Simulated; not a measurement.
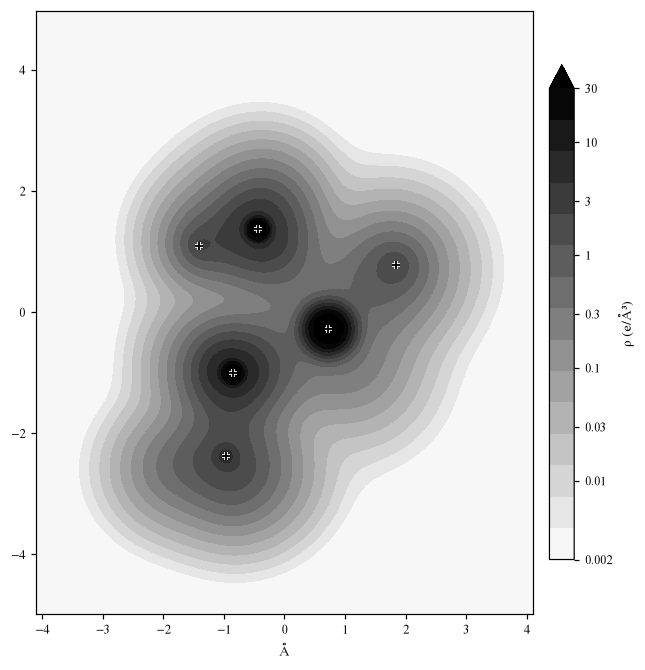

The total electron density on a plane through atoms (crosses mark nuclei in the plane).

Theory: RKS PBE0-D4/def2-TZVPP.

Candidates:
A. C3H8Si···H2
B. CH10N2OSi
C. H6O2Si2

**Which candidate gave the map?**

Candidate B: CH10N2OSi on the plane of atoms N2, Si1 and O7, which holds Si, N, H, O and C. C–O (1.39 Å): the density is about 2.1 e/Å³ at the midpoint, with its minimum of 1.8 e/Å³ about 0.5 Å from C. Si–O (1.74 Å): ρ at the midpoint is about 0.99 e/Å³.

Cost: 3 timed runs behind this (PBE0-D4/def2-TZVPP) took 2.2 to 2.4 s of wall time each, on 4 to 8 threads of Arm Neoverse V1 or Arm Neoverse V2. Shared hosts; development build.
